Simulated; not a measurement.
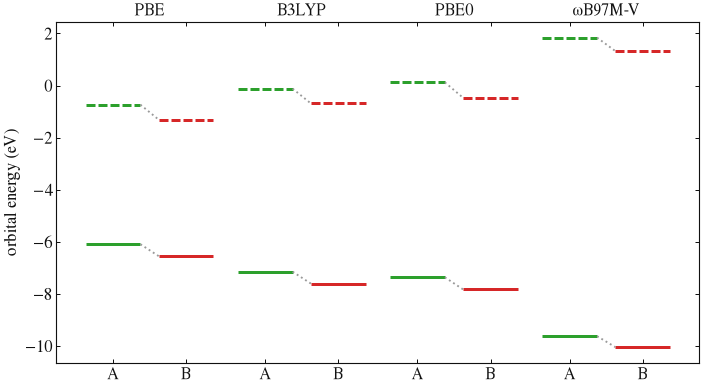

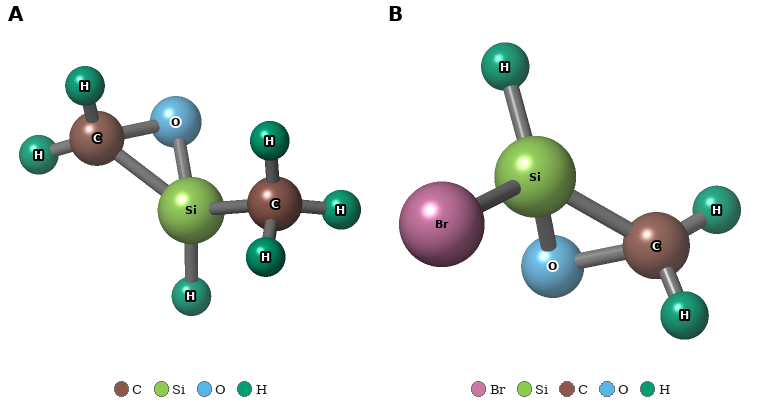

One change: A, C₂H₆OSi (SMILES C[Si@H]1CO1), becomes B, CH₃BrOSi (SMILES Br[Si@H]1CO1). CH₃ on Si is replaced by Br. HOMO (solid) and LUMO (dashed) computed in def2-TZVPP at PBE0-D4/def2-TZVP geometries, both minima by their frequencies, gas phase. Empty levels above zero depend strongly on the basis.

**What does the change do to HOMO and LUMO?**

PBE: the HOMO falls by 0.46 eV, the LUMO falls by 0.58 eV, and the separation goes from 5.36 to 5.24 eV. B3LYP: the HOMO falls by 0.46 eV, the LUMO falls by 0.57 eV, and the separation goes from 7.03 to 6.92 eV. PBE0: the HOMO falls by 0.47 eV, the LUMO falls by 0.59 eV, and the separation goes from 7.49 to 7.36 eV. ωB97M-V: the HOMO falls by 0.42 eV, the LUMO falls by 0.52 eV, and the separation goes from 11.47 to 11.37 eV.

**Do the functionals agree on the effect?**

They agree on the direction for both levels; the HOMO shift lies between −0.47 and −0.42 eV and the LUMO shift between −0.59 and −0.52 eV, while the separations themselves differ by up to 6.1 eV between functionals.
